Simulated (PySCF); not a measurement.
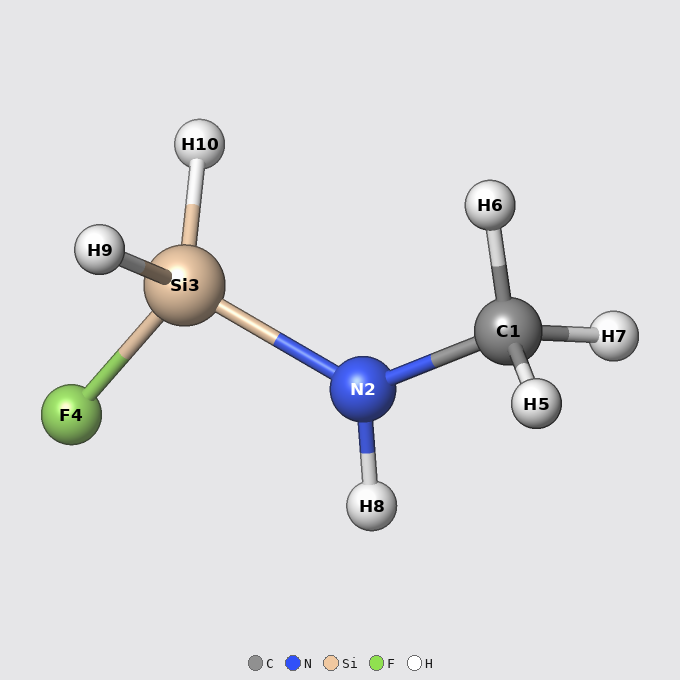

The geometry was computed by an optimisation with GFN2-xTB. No frequency run is at hand to confirm it as a minimum. Electric field gradients from the ground-state density, PBE0/pcSseg-1 (PySCF 2.14.0), non-relativistic apart from any core potentials.

Give the largest field-gradient component, the quadrupole coupling constant and the asymmetry for 14N at N2 (Q = 20.44 mb).

```csv
atom,V_zz (a.u.),e²qQ/h (MHz),η
N2,−1.144,−5.50,0.31
```

The geometry is semi-empirical. Around Si such bond lengths and angles can be off by a tenth of an ångström or more and by several degrees, and values that hang on the shape move with them.

Cost: the PBE0/pcSseg-1 NMR shielding run behind this (10 atoms in its input) needed 5.1 s of wall time on one thread of Arm Neoverse V2, with a peak memory of 0.49 GiB. The host was shared, so the time is rough.
